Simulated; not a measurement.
## Molecular dynamics, with input and output: SnH$_{5}$OF (part 1 of 5)

The run: molecular dynamics of SnH$_{5}$OF. Method and program: RKS PBE0/def2-SVP.

It belongs to a series of runs on one base structure; here: dynamics from the highest image of the converged band. Figures and captions count atoms from 1; the log counts them from 0 in places.

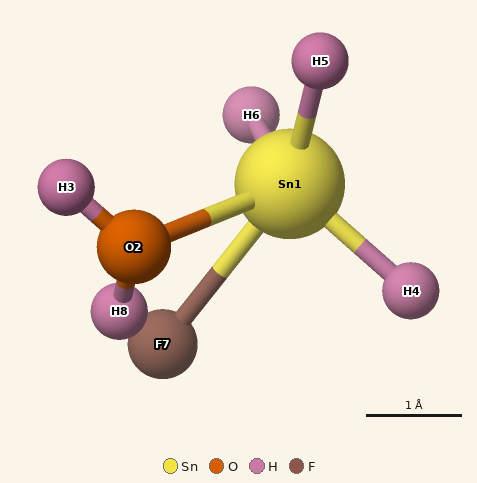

Figure 1. The starting structure (ball-and-stick view, seen at a tilt; atoms are numbered from 1 in the order of the input). Sticks mark near contacts.

Input
```yaml
crystal:
  periodic: [false, false, false]
  atoms:
    - { symbol: Sn, position_ang: [0.063951, -0.145897, -0.11072] }
    - { symbol: O, position_ang: [0.131833, -0.080102, 2.068] }
    - { symbol: H, position_ang: [-0.708374, -0.12058, 2.539193] }
    - { symbol: H, position_ang: [1.597579, 0.246235, -0.73448] }
    - { symbol: H, position_ang: [-0.919574, 1.283391, -0.10752] }
    - { symbol: H, position_ang: [-0.872076, -1.379818, -0.83229] }
    - { symbol: F, position_ang: [1.043987, -1.834957, 1.027682] }
    - { symbol: H, position_ang: [0.627274, -1.092871, 1.874435] }
basis:
  gaussian: { orbitals: def2-SVP }
hamiltonian:
  xc: pbe0
md:
  timestep: 0.5
  n_steps: 200
  ensemble: nve
  temperature: 300.0
  initial_velocities: maxwell_boltzmann
  seed: 4786
```

Launched with:
```bash
dft run input.yaml --threads 1 --pin off --max-ram 2048MiB --backend cpu --events-out ev --progress --plain --runs-dir out
```

The program's output
```
Engine: dft, aarch64-unknown-linux-gnu
Functional definition: PBE0
  parameter a = 0.25
  parameter kappa = 0.804
  parameter beta = 0.06672455060314922
  exchange = (1 - a)*pbe_x(kappa = kappa, mu = beta*pi^2/3) + a*exact_x
  correlation = pbe_c(beta = beta)
920 factors; integrals over basis functions are off by at most 3.5e-4 eV
mean field evaluation 1: about -10663.5879 eV, gradient 5.0e1 eV
mean field evaluation 2: about -10657.8891 eV, gradient 7.5e1 eV
mean field evaluation 4: about -10667.6904 eV, gradient 4.1e0 eV
mean field evaluation 8: about -10667.7443 eV, gradient 6.9e-2 eV
mean field evaluation 16: about -10667.7444 eV, gradient 1.6e-5 eV
mean field -10667.74435840 eV, -392.0323743143 hartree, gradient 1.6e-5 eV, S^2 0.000000; 0 other end points of the search recorded, 0 dependent functions left out
the calculation of the forces begins
reference -10667.74438697 eV, -392.0323753644 hartree; 22, 22 occupied and 57, 57 virtual orbitals, 920 factors
md step     0: t =     0.00 fs  T =   300.0 K  F+E_penalty+E_count = -10667.74435840 eV  E_kin = 0.232668 eV  conserved = -10667.51169040 eV  (25 SCF iters)
these checks for a lower state are left out or cut short: starts, cluster_reference, orbital_swaps, neighbouring_geometries, increment
920 factors; integrals over basis functions are off by at most 3.4e-4 eV
mean field -10667.73831911 eV, -392.0321523746 hartree, gradient 2.6e-5 eV, S^2 0.000000; 0 other end points of the search recorded, 0 dependent functions left out
the calculation of the forces begins
reference -10667.73834771 eV, -392.0321534255 hartree; 22, 22 occupied and 57, 57 virtual orbitals, 920 factors
md step     1: t =     0.50 fs  T =   292.4 K  F+E_penalty+E_count = -10667.73831911 eV  E_kin = 0.226760 eV  conserved = -10667.51155917 eV  (30 SCF iters)
[... from here on the SCF iterations and repeated set-up lines of each step are left out, up to the last step ...]
md step     2: t =     1.00 fs  T =   272.4 K  F+E_penalty+E_count = -10667.72243530 eV  E_kin = 0.211264 eV  conserved = -10667.51117177 eV  (31 SCF iters)
md step     3: t =     1.50 fs  T =   247.5 K  F+E_penalty+E_count = -10667.70270600 eV  E_kin = 0.191987 eV  conserved = -10667.51071918 eV  (31 SCF iters)
md step     4: t =     2.00 fs  T =   226.4 K  F+E_penalty+E_count = -10667.68602789 eV  E_kin = 0.175558 eV  conserved = -10667.51046955 eV  (31 SCF iters)
md step     5: t =     2.50 fs  T =   213.6 K  F+E_penalty+E_count = -10667.67620103 eV  E_kin = 0.165645 eV  conserved = -10667.51055625 eV  (31 SCF iters)
md step     6: t =     3.00 fs  T =   207.7 K  F+E_penalty+E_count = -10667.67196683 eV  E_kin = 0.161106 eV  conserved = -10667.51086071 eV  (31 SCF iters)
md step     7: t =     3.50 fs  T =   203.2 K  F+E_penalty+E_count = -10667.66872478 eV  E_kin = 0.157595 eV  conserved = -10667.51113019 eV  (31 SCF iters)
md step     8: t =     4.00 fs  T =   194.8 K  F+E_penalty+E_count = -10667.66228036 eV  E_kin = 0.151092 eV  conserved = -10667.51118817 eV  (30 SCF iters)
md step     9: t =     4.50 fs  T =   181.2 K  F+E_penalty+E_count = -10667.65158083 eV  E_kin = 0.140554 eV  conserved = -10667.51102720 eV  (30 SCF iters)
md step    10: t =     5.00 fs  T =   165.3 K  F+E_penalty+E_count = -10667.63896324 eV  E_kin = 0.128207 eV  conserved = -10667.51075671 eV  (31 SCF iters)
md step    11: t =     5.50 fs  T =   152.2 K  F+E_penalty+E_count = -10667.62855825 eV  E_kin = 0.118048 eV  conserved = -10667.51050983 eV  (31 SCF iters)
md step    12: t =     6.00 fs  T =   146.8 K  F+E_penalty+E_count = -10667.62421941 eV  E_kin = 0.113834 eV  conserved = -10667.51038565 eV  (31 SCF iters)
md step    13: t =     6.50 fs  T =   151.5 K  F+E_penalty+E_count = -10667.62791696 eV  E_kin = 0.117484 eV  conserved = -10667.51043260 eV  (31 SCF iters)
md step    14: t =     7.00 fs  T =   165.4 K  F+E_penalty+E_count = -10667.63893101 eV  E_kin = 0.128282 eV  conserved = -10667.51064872 eV  (31 SCF iters)
md step    15: t =     7.50 fs  T =   184.3 K  F+E_penalty+E_count = -10667.65388857 eV  E_kin = 0.142908 eV  conserved = -10667.51098050 eV  (31 SCF iters)
md step    16: t =     8.00 fs  T =   201.6 K  F+E_penalty+E_count = -10667.66766347 eV  E_kin = 0.156343 eV  conserved = -10667.51132012 eV  (26 SCF iters)
md step    17: t =     8.50 fs  T =   211.0 K  F+E_penalty+E_count = -10667.67513164 eV  E_kin = 0.163611 eV  conserved = -10667.51152041 eV  (31 SCF iters)
md step    18: t =     9.00 fs  T =   208.9 K  F+E_penalty+E_count = -10667.67346592 eV  E_kin = 0.162011 eV  conserved = -10667.51145505 eV  (31 SCF iters)
md step    19: t =     9.50 fs  T =   197.1 K  F+E_penalty+E_count = -10667.66398309 eV  E_kin = 0.152862 eV  conserved = -10667.51112096 eV  (31 SCF iters)
md step    20: t =    10.00 fs  T =   182.2 K  F+E_penalty+E_count = -10667.65202981 eV  E_kin = 0.141328 eV  conserved = -10667.51070192 eV  (31 SCF iters)
md step    21: t =    10.50 fs  T =   172.3 K  F+E_penalty+E_count = -10667.64410798 eV  E_kin = 0.133633 eV  conserved = -10667.51047456 eV  (31 SCF iters)
md step    22: t =    11.00 fs  T =   171.7 K  F+E_penalty+E_count = -10667.64374539 eV  E_kin = 0.133164 eV  conserved = -10667.51058106 eV  (31 SCF iters)
md step    23: t =    11.50 fs  T =   178.6 K  F+E_penalty+E_count = -10667.64940378 eV  E_kin = 0.138504 eV  conserved = -10667.51089936 eV  (31 SCF iters)
md step    24: t =    12.00 fs  T =   187.1 K  F+E_penalty+E_count = -10667.65625084 eV  E_kin = 0.145083 eV  conserved = -10667.51116816 eV  (31 SCF iters)
md step    25: t =    12.50 fs  T =   191.9 K  F+E_penalty+E_count = -10667.66003988 eV  E_kin = 0.148827 eV  conserved = -10667.51121333 eV  (31 SCF iters)
md step    26: t =    13.00 fs  T =   191.8 K  F+E_penalty+E_count = -10667.65983130 eV  E_kin = 0.148790 eV  conserved = -10667.51104096 eV  (31 SCF iters)
md step    27: t =    13.50 fs  T =   189.9 K  F+E_penalty+E_count = -10667.65805694 eV  E_kin = 0.147283 eV  conserved = -10667.51077427 eV  (31 SCF iters)
md step    28: t =    14.00 fs  T =   191.1 K  F+E_penalty+E_count = -10667.65872760 eV  E_kin = 0.148178 eV  conserved = -10667.51054978 eV  (31 SCF iters)
md step    29: t =    14.50 fs  T =   199.7 K  F+E_penalty+E_count = -10667.66530477 eV  E_kin = 0.154845 eV  conserved = -10667.51045954 eV  (31 SCF iters)
md step    30: t =    15.00 fs  T =   217.5 K  F+E_penalty+E_count = -10667.67919606 eV  E_kin = 0.168658 eV  conserved = -10667.51053849 eV  (31 SCF iters)
md step    31: t =    15.50 fs  T =   242.9 K  F+E_penalty+E_count = -10667.69914110 eV  E_kin = 0.188369 eV  conserved = -10667.51077259 eV  (31 SCF iters)
md step    32: t =    16.00 fs  T =   271.2 K  F+E_penalty+E_count = -10667.72142509 eV  E_kin = 0.210322 eV  conserved = -10667.51110296 eV  (31 SCF iters)
md step    33: t =    16.50 fs  T =   295.8 K  F+E_penalty+E_count = -10667.74085731 eV  E_kin = 0.229432 eV  conserved = -10667.51142528 eV  (25 SCF iters)
md step    34: t =    17.00 fs  T =   310.6 K  F+E_penalty+E_count = -10667.75247605 eV  E_kin = 0.240874 eV  conserved = -10667.51160220 eV  (31 SCF iters)
md step    35: t =    17.50 fs  T =   312.3 K  F+E_penalty+E_count = -10667.75370626 eV  E_kin = 0.242191 eV  conserved = -10667.51151572 eV  (31 SCF iters)
md step    36: t =    18.00 fs  T =   302.9 K  F+E_penalty+E_count = -10667.74609798 eV  E_kin = 0.234937 eV  conserved = -10667.51116136 eV  (31 SCF iters)
md step    37: t =    18.50 fs  T =   289.5 K  F+E_penalty+E_count = -10667.73524148 eV  E_kin = 0.224527 eV  conserved = -10667.51071429 eV  (31 SCF iters)
md step    38: t =    19.00 fs  T =   280.5 K  F+E_penalty+E_count = -10667.72801710 eV  E_kin = 0.217567 eV  conserved = -10667.51045045 eV  (31 SCF iters)
md step    39: t =    19.50 fs  T =   281.0 K  F+E_penalty+E_count = -10667.72846961 eV  E_kin = 0.217941 eV  conserved = -10667.51052846 eV  (31 SCF iters)
md step    40: t =    20.00 fs  T =   289.6 K  F+E_penalty+E_count = -10667.73547688 eV  E_kin = 0.224632 eV  conserved = -10667.51084496 eV  (30 SCF iters)
md step    41: t =    20.50 fs  T =   300.6 K  F+E_penalty+E_count = -10667.74425090 eV  E_kin = 0.233113 eV  conserved = -10667.51113747 eV  (31 SCF iters)
md step    42: t =    21.00 fs  T =   308.2 K  F+E_penalty+E_count = -10667.75022325 eV  E_kin = 0.239012 eV  conserved = -10667.51121139 eV  (31 SCF iters)
md step    43: t =    21.50 fs  T =   310.7 K  F+E_penalty+E_count = -10667.75204627 eV  E_kin = 0.240992 eV  conserved = -10667.51105417 eV  (31 SCF iters)
md step    44: t =    22.00 fs  T =   310.9 K  F+E_penalty+E_count = -10667.75193047 eV  E_kin = 0.241145 eV  conserved = -10667.51078508 eV  (30 SCF iters)
md step    45: t =    22.50 fs  T =   313.8 K  F+E_penalty+E_count = -10667.75391860 eV  E_kin = 0.243369 eV  conserved = -10667.51054924 eV  (31 SCF iters)
md step    46: t =    23.00 fs  T =   323.9 K  F+E_penalty+E_count = -10667.76163985 eV  E_kin = 0.251190 eV  conserved = -10667.51044973 eV  (31 SCF iters)
md step    47: t =    23.50 fs  T =   343.1 K  F+E_penalty+E_count = -10667.77664607 eV  E_kin = 0.266118 eV  conserved = -10667.51052782 eV  (31 SCF iters)
md step    48: t =    24.00 fs  T =   370.0 K  F+E_penalty+E_count = -10667.79770817 eV  E_kin = 0.286939 eV  conserved = -10667.51076899 eV  (31 SCF iters)
md step    49: t =    24.50 fs  T =   399.6 K  F+E_penalty+E_count = -10667.82104086 eV  E_kin = 0.309931 eV  conserved = -10667.51110937 eV  (31 SCF iters)
md step    50: t =    25.00 fs  T =   425.4 K  F+E_penalty+E_count = -10667.84135748 eV  E_kin = 0.329918 eV  conserved = -10667.51143902 eV  (26 SCF iters)
md step    51: t =    25.50 fs  T =   441.0 K  F+E_penalty+E_count = -10667.85365419 eV  E_kin = 0.342036 eV  conserved = -10667.51161851 eV  (31 SCF iters)
md step    52: t =    26.00 fs  T =   443.4 K  F+E_penalty+E_count = -10667.85538790 eV  E_kin = 0.343854 eV  conserved = -10667.51153355 eV  (31 SCF iters)
md step    53: t =    26.50 fs  T =   434.5 K  F+E_penalty+E_count = -10667.84814614 eV  E_kin = 0.336958 eV  conserved = -10667.51118776 eV  (31 SCF iters)
md step    54: t =    27.00 fs  T =   421.2 K  F+E_penalty+E_count = -10667.83744054 eV  E_kin = 0.326680 eV  conserved = -10667.51076014 eV  (31 SCF iters)
md step    55: t =    27.50 fs  T =   411.8 K  F+E_penalty+E_count = -10667.82989520 eV  E_kin = 0.319374 eV  conserved = -10667.51052159 eV  (31 SCF iters)
md step    56: t =    28.00 fs  T =   410.8 K  F+E_penalty+E_count = -10667.82919189 eV  E_kin = 0.318570 eV  conserved = -10667.51062206 eV  (31 SCF iters)
md step    57: t =    28.50 fs  T =   416.4 K  F+E_penalty+E_count = -10667.83386904 eV  E_kin = 0.322914 eV  conserved = -10667.51095511 eV  (31 SCF iters)
md step    58: t =    29.00 fs  T =   422.4 K  F+E_penalty+E_count = -10667.83888248 eV  E_kin = 0.327623 eV  conserved = -10667.51125973 eV  (31 SCF iters)
md step    59: t =    29.50 fs  T =   423.1 K  F+E_penalty+E_count = -10667.83949613 eV  E_kin = 0.328160 eV  conserved = -10667.51133595 eV  (31 SCF iters)
md step    60: t =    30.00 fs  T =   416.8 K  F+E_penalty+E_count = -10667.83437857 eV  E_kin = 0.323222 eV  conserved = -10667.51115696 eV  (31 SCF iters)
md step    61: t =    30.50 fs  T =   406.6 K  F+E_penalty+E_count = -10667.82614100 eV  E_kin = 0.315307 eV  conserved = -10667.51083390 eV  (31 SCF iters)
md step    62: t =    31.00 fs  T =   398.6 K  F+E_penalty+E_count = -10667.81970344 eV  E_kin = 0.309177 eV  conserved = -10667.51052674 eV  (31 SCF iters)
md step    63: t =    31.50 fs  T =   399.0 K  F+E_penalty+E_count = -10667.81980081 eV  E_kin = 0.309426 eV  conserved = -10667.51037504 eV  (31 SCF iters)
md step    64: t =    32.00 fs  T =   410.4 K  F+E_penalty+E_count = -10667.82876674 eV  E_kin = 0.318313 eV  conserved = -10667.51045350 eV  (31 SCF iters)
md step    65: t =    32.50 fs  T =   431.4 K  F+E_penalty+E_count = -10667.84533445 eV  E_kin = 0.334585 eV  conserved = -10667.51074995 eV  (31 SCF iters)
md step    66: t =    33.00 fs  T =   456.0 K  F+E_penalty+E_count = -10667.86483457 eV  E_kin = 0.353669 eV  conserved = -10667.51116511 eV  (31 SCF iters)
md step    67: t =    33.50 fs  T =   476.1 K  F+E_penalty+E_count = -10667.88078623 eV  E_kin = 0.369248 eV  conserved = -10667.51153818 eV  (26 SCF iters)
md step    68: t =    34.00 fs  T =   484.5 K  F+E_penalty+E_count = -10667.88744855 eV  E_kin = 0.375751 eV  conserved = -10667.51169763 eV  (30 SCF iters)
md step    69: t =    34.50 fs  T =   478.3 K  F+E_penalty+E_count = -10667.88249021 eV  E_kin = 0.370954 eV  conserved = -10667.51153624 eV  (31 SCF iters)
md step    70: t =    35.00 fs  T =   460.9 K  F+E_penalty+E_count = -10667.86856540 eV  E_kin = 0.357468 eV  conserved = -10667.51109782 eV  (31 SCF iters)
md step    71: t =    35.50 fs  T =   440.9 K  F+E_penalty+E_count = -10667.85251581 eV  E_kin = 0.341910 eV  conserved = -10667.51060629 eV  (31 SCF iters)
md step    72: t =    36.00 fs  T =   427.5 K  F+E_penalty+E_count = -10667.84190081 eV  E_kin = 0.331538 eV  conserved = -10667.51036283 eV  (31 SCF iters)
md step    73: t =    36.50 fs  T =   425.6 K  F+E_penalty+E_count = -10667.84058746 eV  E_kin = 0.330100 eV  conserved = -10667.51048698 eV  (31 SCF iters)
md step    74: t =    37.00 fs  T =   433.1 K  F+E_penalty+E_count = -10667.84672340 eV  E_kin = 0.335858 eV  conserved = -10667.51086568 eV  (31 SCF iters)
md step    75: t =    37.50 fs  T =   442.6 K  F+E_penalty+E_count = -10667.85450181 eV  E_kin = 0.343273 eV  conserved = -10667.51122918 eV  (31 SCF iters)
md step    76: t =    38.00 fs  T =   447.2 K  F+E_penalty+E_count = -10667.85822161 eV  E_kin = 0.346853 eV  conserved = -10667.51136876 eV  (30 SCF iters)
md step    77: t =    38.50 fs  T =   443.9 K  F+E_penalty+E_count = -10667.85554235 eV  E_kin = 0.344303 eV  conserved = -10667.51123928 eV  (31 SCF iters)
md step    78: t =    39.00 fs  T =   435.0 K  F+E_penalty+E_count = -10667.84831644 eV  E_kin = 0.337389 eV  conserved = -10667.51092746 eV  (31 SCF iters)
md step    79: t =    39.50 fs  T =   426.5 K  F+E_penalty+E_count = -10667.84131853 eV  E_kin = 0.330738 eV  conserved = -10667.51058093 eV  (31 SCF iters)
md step    80: t =    40.00 fs  T =   424.9 K  F+E_penalty+E_count = -10667.83992579 eV  E_kin = 0.329573 eV  conserved = -10667.51035233 eV  (31 SCF iters)
md step    81: t =    40.50 fs  T =   435.0 K  F+E_penalty+E_count = -10667.84768412 eV  E_kin = 0.337331 eV  conserved = -10667.51035335 eV  (31 SCF iters)
md step    82: t =    41.00 fs  T =   456.4 K  F+E_penalty+E_count = -10667.86454632 eV  E_kin = 0.353935 eV  conserved = -10667.51061155 eV  (31 SCF iters)
md step    83: t =    41.50 fs  T =   484.1 K  F+E_penalty+E_count = -10667.88648103 eV  E_kin = 0.375438 eV  conserved = -10667.51104343 eV  (31 SCF iters)
md step    84: t =    42.00 fs  T =   509.7 K  F+E_penalty+E_count = -10667.90681560 eV  E_kin = 0.395341 eV  conserved = -10667.51147489 eV  (26 SCF iters)
md step    85: t =    42.50 fs  T =   525.1 K  F+E_penalty+E_count = -10667.91898635 eV  E_kin = 0.407282 eV  conserved = -10667.51170415 eV  (30 SCF iters)
md step    86: t =    43.00 fs  T =   526.2 K  F+E_penalty+E_count = -10667.91966280 eV  E_kin = 0.408065 eV  conserved = -10667.51159803 eV  (30 SCF iters)
md step    87: t =    43.50 fs  T =   515.1 K  F+E_penalty+E_count = -10667.91071018 eV  E_kin = 0.399517 eV  conserved = -10667.51119362 eV  (31 SCF iters)
md step    88: t =    44.00 fs  T =   500.0 K  F+E_penalty+E_count = -10667.89848141 eV  E_kin = 0.387765 eV  conserved = -10667.51071630 eV  (31 SCF iters)
md step    89: t =    44.50 fs  T =   489.6 K  F+E_penalty+E_count = -10667.89022191 eV  E_kin = 0.379737 eV  conserved = -10667.51048501 eV  (31 SCF iters)
md step    90: t =    45.00 fs  T =   488.5 K  F+E_penalty+E_count = -10667.88951237 eV  E_kin = 0.378890 eV  conserved = -10667.51062226 eV  (31 SCF iters)
md step    91: t =    45.50 fs  T =   494.3 K  F+E_penalty+E_count = -10667.89433451 eV  E_kin = 0.383348 eV  conserved = -10667.51098607 eV  (31 SCF iters)
md step    92: t =    46.00 fs  T =   500.1 K  F+E_penalty+E_count = -10667.89913592 eV  E_kin = 0.387837 eV  conserved = -10667.51129913 eV  (31 SCF iters)
md step    93: t =    46.50 fs  T =   499.8 K  F+E_penalty+E_count = -10667.89898801 eV  E_kin = 0.387620 eV  conserved = -10667.51136797 eV  (31 SCF iters)
md step    94: t =    47.00 fs  T =   491.8 K  F+E_penalty+E_count = -10667.89263038 eV  E_kin = 0.381457 eV  conserved = -10667.51117364 eV  (30 SCF iters)
md step    95: t =    47.50 fs  T =   479.8 K  F+E_penalty+E_count = -10667.88291159 eV  E_kin = 0.372085 eV  conserved = -10667.51082629 eV  (31 SCF iters)
md step    96: t =    48.00 fs  T =   470.2 K  F+E_penalty+E_count = -10667.87515611 eV  E_kin = 0.364670 eV  conserved = -10667.51048581 eV  (31 SCF iters)
md step    97: t =    48.50 fs  T =   469.8 K  F+E_penalty+E_count = -10667.87464666 eV  E_kin = 0.364344 eV  conserved = -10667.51030312 eV  (31 SCF iters)
md step    98: t =    49.00 fs  T =   482.0 K  F+E_penalty+E_count = -10667.88421065 eV  E_kin = 0.373837 eV  conserved = -10667.51037408 eV  (31 SCF iters)
md step    99: t =    49.50 fs  T =   505.4 K  F+E_penalty+E_count = -10667.90270468 eV  E_kin = 0.392007 eV  conserved = -10667.51069807 eV  (31 SCF iters)
md step   100: t =    50.00 fs  T =   533.7 K  F+E_penalty+E_count = -10667.92504825 eV  E_kin = 0.413886 eV  conserved = -10667.51116248 eV  (30 SCF iters)
md step   101: t =    50.50 fs  T =   557.6 K  F+E_penalty+E_count = -10667.94402161 eV  E_kin = 0.432448 eV  conserved = -10667.51157378 eV  (26 SCF iters)
md step   102: t =    51.00 fs  T =   569.4 K  F+E_penalty+E_count = -10667.95331566 eV  E_kin = 0.441585 eV  conserved = -10667.51173098 eV  (30 SCF iters)
md step   103: t =    51.50 fs  T =   566.2 K  F+E_penalty+E_count = -10667.95063500 eV  E_kin = 0.439107 eV  conserved = -10667.51152765 eV  (30 SCF iters)
md step   104: t =    52.00 fs  T =   552.1 K  F+E_penalty+E_count = -10667.93924611 eV  E_kin = 0.428200 eV  conserved = -10667.51104634 eV  (30 SCF iters)
md step   105: t =    52.50 fs  T =   536.4 K  F+E_penalty+E_count = -10667.92659695 eV  E_kin = 0.416037 eV  conserved = -10667.51056003 eV  (30 SCF iters)
md step   106: t =    53.00 fs  T =   528.3 K  F+E_penalty+E_count = -10667.92012779 eV  E_kin = 0.409759 eV  conserved = -10667.51036921 eV  (29 SCF iters)
md step   107: t =    53.50 fs  T =   531.5 K  F+E_penalty+E_count = -10667.92277739 eV  E_kin = 0.412210 eV  conserved = -10667.51056709 eV  (30 SCF iters)
md step   108: t =    54.00 fs  T =   542.3 K  F+E_penalty+E_count = -10667.93157873 eV  E_kin = 0.420607 eV  conserved = -10667.51097132 eV  (30 SCF iters)
md step   109: t =    54.50 fs  T =   553.2 K  F+E_penalty+E_count = -10667.94032904 eV  E_kin = 0.429034 eV  conserved = -10667.51129503 eV  (30 SCF iters)
md step   110: t =    55.00 fs  T =   557.7 K  F+E_penalty+E_count = -10667.94391245 eV  E_kin = 0.432553 eV  conserved = -10667.51135918 eV  (30 SCF iters)
md step   111: t =    55.50 fs  T =   554.4 K  F+E_penalty+E_count = -10667.94114721 eV  E_kin = 0.429989 eV  conserved = -10667.51115833 eV  (30 SCF iters)
md step   112: t =    56.00 fs  T =   547.0 K  F+E_penalty+E_count = -10667.93500072 eV  E_kin = 0.424193 eV  conserved = -10667.51080767 eV  (30 SCF iters)
```

Cost: the PBE0/def2-SVP dynamics run behind this (8 atoms in its input) took 18 min of wall time on one thread of Arm Neoverse N1, with a peak memory of 0.15 GiB. The host was shared with other jobs. The program was a development build.
